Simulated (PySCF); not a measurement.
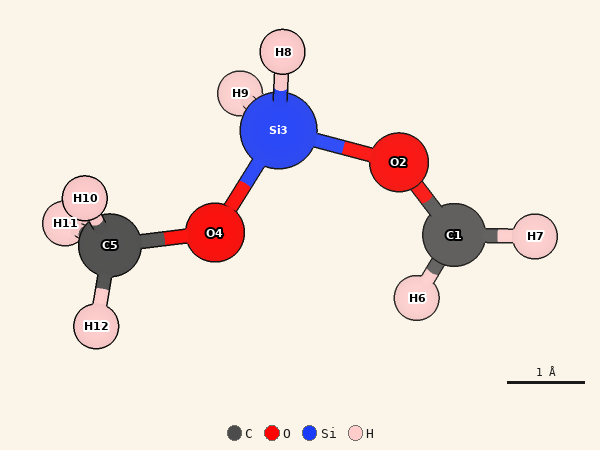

*The input geometry (ball-and-stick view, seen at a tilt; atoms are numbered from 1 in the order of the input).*

Bond lengths as drawn: C–H 1.07 to 1.09 Å, C–O 1.33 to 1.39 Å, H–Si 1.45 to 1.47 Å and O–Si 1.62 Å.

Run report: C₂H₇O₂Si, geometry relaxation (part 1 of 2)

C₂H₇O₂Si, multiplicity 2, computed with PBE0-D3(BJ)/def2-SVP geometry optimisation, gas phase (PySCF 2.14.0).

**The program's output**
```
step   0  E = -519.70784382  max force = 0.021300
step   1  E = -519.71260655  max force = 0.003444
step   2  E = -519.71303066  max force = 0.001495
step   3  E = -519.71317345  max force = 0.001421
step   4  E = -519.71323340  max force = 0.000795
step   5  E = -519.71333036  max force = 0.001098
step   6  E = -519.71347640  max force = 0.001267
step   7  E = -519.71353642  max force = 0.000778
step   8  E = -519.71364041  max force = 0.000816
step   9  E = -519.71368851  max force = 0.001161
step  10  E = -519.71392282  max force = 0.001381
step  11  E = -519.71398273  max force = 0.002577
step  12  E = -519.71434478  max force = 0.001067
step  13  E = -519.71452748  max force = 0.000794
step  14  E = -519.71460505  max force = 0.000758
step  15  E = -519.71466221  max force = 0.000467
step  16  E = -519.71469148  max force = 0.000289
step  17  E = -519.71470342  max force = 0.000729
step  18  E = -519.71473273  max force = 0.000542
step  19  E = -519.71478925  max force = 0.000477
step  20  E = -519.71473481  max force = 0.002663
step  21  E = -519.71493386  max force = 0.000976
step  22  E = -519.71496720  max force = 0.000518
step  23  E = -519.71495598  max force = 0.001006
step  24  E = -519.71499879  max force = 0.000613
step  25  E = -519.71500992  max force = 0.000631
step  26  E = -519.71511147  max force = 0.004589
step  27  E = -519.71523778  max force = 0.005472
step  28  E = -519.71430836  max force = 0.010893
step  29  E = -519.71499414  max force = 0.006881
step  30  E = -519.71542645  max force = 0.002609
step  31  E = -519.71555187  max force = 0.001452
step  32  E = -519.71560525  max force = 0.001054
step  33  E = -519.71563327  max force = 0.001248
step  34  E = -519.71565770  max force = 0.000976
step  35  E = -519.71569307  max force = 0.000576
step  36  E = -519.71569826  max force = 0.000447
optimisation converged
```

**Trajectory as extended XYZ (Å, eV, eV/Å), 37 frames, from step=0 to step=36**
```
12
Properties=species:S:1:pos:R:3:forces:R:3 step=0 energy=-14141.97076
C     2.3488    0.1152   -0.4855    0.0242   0.0644   0.2389
O     1.5580   -0.6185    0.2983    1.0953  -0.3266  -0.2729
Si    0.0741   -0.4642    0.9290   -0.1545  -0.1076   0.3793
O    -0.9359   -0.1519   -0.3013   -0.4377   0.1417  -0.7589
C    -2.3183    0.0324   -0.2963    0.4872  -0.0659   0.0234
H     1.9645    0.9831   -0.9860   -0.3517   0.5876  -0.3423
H     3.2834   -0.3322   -0.7648    0.5817  -0.2885  -0.1537
H    -0.0978   -1.7887    1.5057   -0.3937  -0.4950   0.4577
H    -0.0001    0.6292    1.9036   -0.0405   0.3648   0.4276
H    -2.8272   -0.8764    0.0336   -0.3320  -0.2953   0.0465
H    -2.6026    0.8497    0.3706   -0.2408   0.3445   0.1903
H    -2.6299    0.2718   -1.3140   -0.2375   0.0758  -0.2359
12
Properties=species:S:1:pos:R:3:forces:R:3 step=1 energy=-14142.10036
C     2.3743    0.1666   -0.4688    0.0055   0.0676   0.0253
O     1.6281   -0.6629    0.2851   -0.1614  -0.1771   0.0757
Si    0.0958   -0.5152    0.9127    0.0114   0.1593  -0.0038
O    -0.9290   -0.1878   -0.3444    0.1292  -0.0218  -0.0185
C    -2.3074    0.0286   -0.2988   -0.0901  -0.0073   0.0101
H     1.8988    1.0078   -0.9836   -0.0091  -0.0624   0.0007
H     3.3338   -0.2443   -0.7911   -0.0293   0.0605  -0.0092
H    -0.2193   -1.8112    1.5713    0.0618  -0.0205  -0.0555
H     0.0386    0.5995    1.9102    0.0166  -0.0044  -0.0483
H    -2.8580   -0.8732    0.0301    0.0213   0.0262  -0.0016
H    -2.5822    0.8610    0.3767    0.0253  -0.0162  -0.0112
H    -2.6607    0.2850   -1.3103    0.0188  -0.0038   0.0362
12
Properties=species:S:1:pos:R:3:forces:R:3 step=2 energy=-14142.11190
C     2.3548    0.1761   -0.4354   -0.0769   0.0011   0.0157
O     1.6281   -0.7055    0.2843   -0.0232  -0.0404   0.0294
Si    0.0963   -0.5236    0.9061    0.0155  -0.0064  -0.0217
O    -0.9127   -0.1970   -0.3650    0.0312  -0.0052   0.0245
C    -2.2904    0.0357   -0.3033   -0.0250  -0.0009  -0.0010
H     1.8314    0.9804   -0.9636    0.0404  -0.0221  -0.0172
H     3.3218   -0.1994   -0.7783   -0.0174   0.0493   0.0059
H    -0.2189   -1.8232    1.5595    0.0014   0.0345  -0.0169
H     0.0470    0.6048    1.8868    0.0094  -0.0145  -0.0271
H    -2.8464   -0.8596    0.0324    0.0141   0.0162   0.0004
H    -2.5467    0.8716    0.3749    0.0181  -0.0108  -0.0071
H    -2.6518    0.2961   -1.3101    0.0122  -0.0006   0.0150
12
Properties=species:S:1:pos:R:3:forces:R:3 step=3 energy=-14142.11578
C     2.3154    0.1722   -0.4271    0.0697  -0.0238  -0.0039
O     1.6285   -0.7520    0.2812    0.0162   0.0730  -0.0478
Si    0.0979   -0.5486    0.8997   -0.0017  -0.0440   0.0072
O    -0.8977   -0.2142   -0.3789   -0.0339   0.0007   0.0198
C    -2.2697    0.0530   -0.3030    0.0192  -0.0063  -0.0070
H     1.7681    0.9505   -0.9683   -0.0475  -0.0275   0.0080
H     3.3105   -0.1398   -0.7504    0.0033   0.0048   0.0185
H    -0.2332   -1.8406    1.5565   -0.0181   0.0163   0.0064
H     0.0641    0.5900    1.8669   -0.0028  -0.0082   0.0017
H    -2.8421   -0.8282    0.0402   -0.0061   0.0035   0.0021
H    -2.4963    0.8950    0.3769    0.0040   0.0065   0.0027
H    -2.6342    0.3210   -1.3057   -0.0021   0.0051  -0.0076
12
Properties=species:S:1:pos:R:3:forces:R:3 step=4 energy=-14142.11741
C     2.3084    0.1692   -0.4238   -0.0377  -0.0085  -0.0238
O     1.6287   -0.7673    0.2757    0.0409   0.0173  -0.0048
Si    0.0984   -0.5667    0.8965    0.0005  -0.0141   0.0119
O    -0.8968   -0.2232   -0.3794   -0.0280   0.0005   0.0032
C    -2.2622    0.0731   -0.2995    0.0130  -0.0070  -0.0049
H     1.7386    0.9129   -0.9903    0.0072   0.0080  -0.0109
H     3.3128   -0.1229   -0.7350    0.0242  -0.0058   0.0174
H    -0.2421   -1.8567    1.5501   -0.0018  -0.0072   0.0046
H     0.0701    0.5683    1.8672   -0.0074  -0.0004   0.0109
H    -2.8518   -0.7954    0.0468   -0.0092   0.0035   0.0010
H    -2.4682    0.9202    0.3806    0.0016   0.0084   0.0032
H    -2.6244    0.3479   -1.3012   -0.0032   0.0052  -0.0077
12
Properties=species:S:1:pos:R:3:forces:R:3 step=5 energy=-14142.12005
C     2.2910    0.1495   -0.4452   -0.0564   0.0197  -0.0178
O     1.6273   -0.7889    0.2662    0.0172  -0.0230   0.0243
Si    0.0985   -0.5993    0.8961   -0.0021   0.0185  -0.0021
O    -0.9022   -0.2401   -0.3709   -0.0071  -0.0051  -0.0090
C    -2.2526    0.1146   -0.2867   -0.0041  -0.0039  -0.0019
H     1.7077    0.8526   -1.0483    0.0206   0.0105  -0.0164
H     3.3184   -0.1055   -0.7094    0.0225  -0.0144   0.0071
H    -0.2442   -1.8937    1.5380    0.0203  -0.0260   0.0017
H     0.0728    0.5240    1.8800   -0.0080   0.0083   0.0144
H    -2.8779   -0.7270    0.0636   -0.0059   0.0063  -0.0012
H    -2.4196    0.9710    0.3926    0.0033   0.0052   0.0016
H    -2.6067    0.4027   -1.2878   -0.0001   0.0039  -0.0007
12
Properties=species:S:1:pos:R:3:forces:R:3 step=6 energy=-14142.12403
C     2.2423    0.1027   -0.4969   -0.0417   0.0287  -0.0088
O     1.6200   -0.8348    0.2515   -0.0158  -0.0464   0.0651
Si    0.0941   -0.6726    0.8992    0.0056   0.0373  -0.0114
O    -0.9193   -0.2849   -0.3488    0.0139  -0.0190  -0.0057
C    -2.2223    0.2127   -0.2564   -0.0299   0.0017  -0.0015
H     1.6349    0.7038   -1.1808    0.0328   0.0173  -0.0173
H     3.3064   -0.0671   -0.6704   -0.0001  -0.0131  -0.0148
H    -0.2283   -1.9854    1.5128    0.0266  -0.0278  -0.0105
H     0.0625    0.4239    1.9137   -0.0071   0.0109   0.0004
H    -2.9322   -0.5564    0.0992    0.0030   0.0096  -0.0040
H    -2.2922    1.0829    0.4226    0.0083  -0.0023   0.0009
H    -2.5507    0.5358   -1.2560    0.0044   0.0030   0.0077
12
Properties=species:S:1:pos:R:3:forces:R:3 step=7 energy=-14142.12566
C     2.2281    0.0857   -0.5172   -0.0204   0.0258   0.0023
O     1.6182   -0.8390    0.2570   -0.0096  -0.0275   0.0400
Si    0.0914   -0.6904    0.9050    0.0007   0.0209  -0.0123
O    -0.9284   -0.3042   -0.3383    0.0104  -0.0213  -0.0046
C    -2.2122    0.2418   -0.2459   -0.0144   0.0016  -0.0030
H     1.6157    0.6616   -1.2181    0.0187   0.0070  -0.0075
H     3.2953   -0.0736   -0.6828   -0.0088  -0.0121  -0.0140
H    -0.2119   -2.0126    1.5088    0.0171  -0.0094  -0.0043
H     0.0472    0.4012    1.9251   -0.0060   0.0054  -0.0026
H    -2.9509   -0.5022    0.1035    0.0030   0.0067  -0.0024
H    -2.2506    1.1100    0.4380    0.0063  -0.0015   0.0029
H    -2.5256    0.5826   -1.2445    0.0030   0.0044   0.0054
12
Properties=species:S:1:pos:R:3:forces:R:3 step=8 energy=-14142.12849
C     2.1764    0.0465   -0.5597    0.0420  -0.0040   0.0243
O     1.6101   -0.8485    0.2809    0.0262   0.0339  -0.0276
Si    0.0796   -0.7390    0.9266   -0.0007  -0.0247   0.0004
O    -0.9545   -0.3725   -0.3106   -0.0245  -0.0261   0.0145
C    -2.1695    0.3166   -0.2287    0.0068  -0.0038  -0.0132
H     1.5410    0.5544   -1.2921   -0.0195  -0.0086   0.0162
H     3.2451   -0.0951   -0.7346   -0.0175  -0.0005  -0.0072
H    -0.1657   -2.0792    1.5178   -0.0213   0.0244   0.0037
H    -0.0067    0.3463    1.9520    0.0019  -0.0032  -0.0134
H    -2.9935   -0.3470    0.0886    0.0042   0.0024   0.0004
H    -2.1229    1.1670    0.4763    0.0031   0.0011   0.0050
H    -2.4214    0.7131   -1.2240   -0.0006   0.0092  -0.0030
12
Properties=species:S:1:pos:R:3:forces:R:3 step=9 energy=-14142.12980
C     2.1388    0.0304   -0.5737    0.0583  -0.0224   0.0282
O     1.6026   -0.8504    0.3012    0.0336   0.0538  -0.0597
Si    0.0692   -0.7713    0.9457   -0.0061  -0.0392  -0.0054
O    -0.9819   -0.4352   -0.2860   -0.0337  -0.0176   0.0456
C    -2.1350    0.3568   -0.2300    0.0219  -0.0116  -0.0195
H     1.4837    0.5052   -1.3111   -0.0327  -0.0111   0.0237
H     3.2036   -0.1098   -0.7728   -0.0125   0.0088  -0.0004
H    -0.1371   -2.1168    1.5385   -0.0339   0.0343   0.0080
H    -0.0445    0.3185    1.9640    0.0061  -0.0079  -0.0138
H    -3.0202   -0.2398    0.0515    0.0034  -0.0011   0.0012
H    -2.0384    1.1889    0.4915   -0.0004   0.0020   0.0024
H    -2.3213    0.7882   -1.2251   -0.0040   0.0119  -0.0103
12
Properties=species:S:1:pos:R:3:forces:R:3 step=10 energy=-14142.13617
C     2.0395    0.0078   -0.5919    0.0453  -0.0557   0.0260
O     1.5702   -0.8641    0.3286    0.0447   0.0652  -0.0710
Si    0.0441   -0.8429    1.0011   -0.0163  -0.0130  -0.0198
O    -1.0630   -0.5630   -0.1931   -0.0647  -0.0150   0.0598
C    -2.0454    0.4338   -0.2511    0.0452  -0.0291  -0.0078
H     1.3365    0.4328   -1.3162   -0.0298  -0.0011   0.0203
H     3.0920   -0.1253   -0.8523    0.0059   0.0242   0.0092
H    -0.0903   -2.1949    1.5946   -0.0549   0.0283   0.0026
H    -0.0926    0.2516    2.0109    0.0247  -0.0119  -0.0026
H    -3.0466    0.0071   -0.0714    0.0064  -0.0072  -0.0004
H    -1.8768    1.2361    0.4905    0.0007  -0.0027  -0.0007
H    -2.0446    0.8890   -1.2536   -0.0074   0.0180  -0.0156
12
Properties=species:S:1:pos:R:3:forces:R:3 step=11 energy=-14142.13780
C     1.8135   -0.0266   -0.6228   -0.0070  -0.0967  -0.0092
O     1.4542   -0.9297    0.3148   -0.0116   0.0779  -0.0538
Si   -0.0137   -0.9582    1.1199    0.0007   0.1146  -0.0029
O    -1.2697   -0.6531    0.0971   -0.0744  -0.1325  -0.0568
C    -1.8391    0.5645   -0.2962    0.0670  -0.0902   0.0491
H     1.0259    0.4046   -1.2514    0.0168   0.0399  -0.0048
H     2.8148   -0.1704   -1.0345    0.0445   0.0463   0.0182
H    -0.0982   -2.3434    1.6289   -0.1113   0.0130   0.0320
H    -0.0404    0.0902    2.1841    0.0776  -0.0200   0.0230
H    -2.9318    0.4492   -0.3685    0.0025   0.0001  -0.0084
H    -1.6280    1.3832    0.4150    0.0257  -0.0014   0.0339
H    -1.4576    0.8628   -1.2868   -0.0303   0.0490  -0.0203
12
Properties=species:S:1:pos:R:3:forces:R:3 step=12 energy=-14142.14766
C     1.9546    0.0210   -0.5576   -0.0353  -0.0369  -0.0150
O     1.5114   -0.9012    0.3226   -0.0186  -0.0202  -0.0217
Si    0.0112   -0.8943    1.0641    0.0325  -0.0245   0.0038
O    -1.1986   -0.6955   -0.0381   -0.0499   0.0243   0.0081
C    -1.9553    0.4487   -0.3141    0.0337   0.0109  -0.0214
H     1.2205    0.5448   -1.1801   -0.0103   0.0155  -0.0006
H     2.9662   -0.1454   -0.9327    0.0451   0.0111   0.0249
H    -0.1207   -2.2317    1.6818    0.0549  -0.0051   0.0087
H    -0.0444    0.2295    2.0454   -0.0335   0.0200   0.0154
H    -3.0270    0.1942   -0.3091   -0.0088   0.0050  -0.0057
H    -1.7908    1.2536    0.4255    0.0013  -0.0029   0.0111
H    -1.7021    0.8459   -1.3114   -0.0111   0.0029  -0.0075
12
Properties=species:S:1:pos:R:3:forces:R:3 step=13 energy=-14142.15263
C     1.9026    0.0006   -0.5880    0.0019  -0.0064   0.0100
O     1.4783   -0.9302    0.2918    0.0076   0.0089  -0.0104
Si   -0.0039   -0.9323    1.0679   -0.0043   0.0408  -0.0203
O    -1.2342   -0.6946   -0.0058   -0.0368  -0.0380   0.0231
C    -1.9160    0.4921   -0.2985    0.0265   0.0120   0.0003
H     1.1652    0.4950   -1.2301   -0.0094  -0.0045   0.0020
H     2.9377   -0.1076   -0.9179    0.0160   0.0027   0.0094
H    -0.1137   -2.2817    1.6618   -0.0087  -0.0128  -0.0137
H    -0.0482    0.1686    2.0775    0.0135   0.0036  -0.0031
H    -3.0018    0.3060   -0.3014   -0.0014  -0.0080   0.0050
H    -1.7072    1.2910    0.4368   -0.0051  -0.0038   0.0009
H    -1.6325    0.8646   -1.2974    0.0002   0.0055  -0.0033
12
Properties=species:S:1:pos:R:3:forces:R:3 step=14 energy=-14142.15474
C     1.8583    0.0036   -0.5868    0.0030   0.0120  -0.0133
O     1.4373   -0.9592    0.2582   -0.0247  -0.0083   0.0097
Si   -0.0211   -0.9608    1.0812    0.0064   0.0290   0.0072
O    -1.3007   -0.7096    0.0706   -0.0234  -0.0390  -0.0060
C    -1.8757    0.5101   -0.3048    0.0081   0.0080  -0.0041
H     1.1166    0.5275   -1.2003    0.0133   0.0055  -0.0054
H     2.8905   -0.0931   -0.9296    0.0090   0.0027   0.0039
H    -0.1319   -2.3187    1.6531    0.0000  -0.0103  -0.0003
H    -0.0088    0.1305    2.1016    0.0130   0.0000   0.0001
H    -2.9690    0.3942   -0.3676    0.0013   0.0006   0.0007
H    -1.6581    1.3192    0.4169    0.0024  -0.0030   0.0048
H    -1.5100    0.8290   -1.2962   -0.0084   0.0028   0.0027
12
Properties=species:S:1:pos:R:3:forces:R:3 step=15 energy=-14142.15629
C     1.8600    0.0167   -0.5800   -0.0034   0.0162  -0.0129
O     1.4127   -0.9691    0.2232   -0.0240  -0.0188   0.0171
Si   -0.0288   -0.9705    1.0754    0.0045   0.0103   0.0072
O    -1.3400   -0.7240    0.1032    0.0014  -0.0115  -0.0091
C    -1.8774    0.5032   -0.3043   -0.0032  -0.0003  -0.0053
H     1.1353    0.5781   -1.1804    0.0174   0.0109  -0.0077
H     2.8967   -0.0806   -0.9097   -0.0021   0.0007  -0.0010
H    -0.1308   -2.3300    1.6444    0.0031  -0.0062   0.0035
H     0.0144    0.1217    2.0940    0.0065   0.0000  -0.0001
H    -2.9717    0.4111   -0.3839    0.0019   0.0024   0.0015
H    -1.6536    1.3186    0.4084    0.0030  -0.0007   0.0020
H    -1.4889    0.7980   -1.2948   -0.0051  -0.0030   0.0047
12
Properties=species:S:1:pos:R:3:forces:R:3 step=16 energy=-14142.15709
C     1.8780    0.0329   -0.5690   -0.0014   0.0044  -0.0007
O     1.4000   -0.9677    0.1976   -0.0112  -0.0063  -0.0022
Si   -0.0299   -0.9685    1.0679    0.0009  -0.0096   0.0019
O    -1.3600   -0.7400    0.1166    0.0149   0.0087  -0.0008
C    -1.8943    0.4835   -0.3066   -0.0114  -0.0047  -0.0023
H     1.1755    0.6385   -1.1522    0.0020   0.0062   0.0008
H     2.9150   -0.0786   -0.8929   -0.0030  -0.0013  -0.0028
H    -0.1195   -2.3250    1.6463    0.0059  -0.0001   0.0035
H     0.0279    0.1326    2.0761   -0.0032   0.0029   0.0013
H    -2.9887    0.3918   -0.3862    0.0012   0.0035   0.0014
H    -1.6707    1.3064    0.3975    0.0030   0.0008  -0.0012
H    -1.5054    0.7670   -1.3001    0.0023  -0.0046   0.0011
12
Properties=species:S:1:pos:R:3:forces:R:3 step=17 energy=-14142.15741
C     1.8834    0.0544   -0.5561    0.0143   0.0000  -0.0011
O     1.3660   -0.9680    0.1537   -0.0180   0.0093  -0.0267
Si   -0.0344   -0.9692    1.0703    0.0043  -0.0266   0.0191
O    -1.4041   -0.7558    0.1732    0.0375   0.0331  -0.0295
C    -1.9010    0.4597   -0.3151   -0.0185  -0.0099  -0.0009
H     1.2102    0.7408   -1.0816   -0.0182  -0.0044   0.0189
H     2.9087   -0.0877   -0.9045   -0.0023  -0.0054  -0.0016
H    -0.1084   -2.3249    1.6519    0.0115   0.0019   0.0134
H     0.0646    0.1372    2.0694   -0.0107   0.0040   0.0034
H    -2.9937    0.3828   -0.4222   -0.0059   0.0083   0.0006
H    -1.6831    1.3058    0.3630    0.0033   0.0005   0.0012
H    -1.4801    0.6979   -1.3077    0.0028  -0.0108   0.0032
12
Properties=species:S:1:pos:R:3:forces:R:3 step=18 energy=-14142.15821
C     1.8911    0.0641   -0.5503    0.0167  -0.0079  -0.0029
O     1.3730   -0.9616    0.1543   -0.0040   0.0116  -0.0123
Si   -0.0287   -0.9640    1.0686    0.0002  -0.0214   0.0040
O    -1.3925   -0.7658    0.1594    0.0134   0.0279  -0.0035
C    -1.9096    0.4451   -0.3189   -0.0091  -0.0095  -0.0066
H     1.2184    0.7625   -1.0605   -0.0172  -0.0057   0.0191
H     2.9113   -0.0838   -0.9109   -0.0020   0.0001  -0.0038
H    -0.0951   -2.3142    1.6642    0.0104   0.0023   0.0045
H     0.0572    0.1519    2.0587   -0.0092   0.0023  -0.0004
H    -3.0027    0.3573   -0.4136   -0.0036   0.0039   0.0008
H    -1.6928    1.2919    0.3588    0.0028   0.0015   0.0003
H    -1.5021    0.6896   -1.3155    0.0018  -0.0049   0.0009
12
Properties=species:S:1:pos:R:3:forces:R:3 step=19 energy=-14142.15975
C     1.9083    0.0963   -0.5292    0.0176  -0.0095  -0.0174
O     1.3692   -0.9432    0.1376    0.0069   0.0095   0.0077
Si   -0.0183   -0.9493    1.0729    0.0023  -0.0066  -0.0063
O    -1.3940   -0.7926    0.1743   -0.0089   0.0142   0.0148
C    -1.9280    0.3962   -0.3386   -0.0010  -0.0024  -0.0121
H     1.2560    0.8746   -0.9411   -0.0199  -0.0086   0.0245
H     2.8944   -0.0857   -0.9611    0.0018   0.0037  -0.0041
H    -0.0584   -2.2862    1.6998    0.0080   0.0000  -0.0040
H     0.0641    0.1899    2.0370   -0.0097   0.0001  -0.0032
H    -3.0196    0.2899   -0.4333    0.0003  -0.0008   0.0011
H    -1.7260    1.2646    0.3160    0.0016   0.0006  -0.0010
H    -1.5208    0.6185   -1.3405    0.0009  -0.0001   0.0000
```

The PBE0-D3(BJ)/def2-SVP geometry optimisation behind this (12 atoms in its input) took 3.2 min (wall time) on one thread of AMD EPYC 7R43, with a peak memory of 0.88 GiB. The host was shared, so the time is rough.
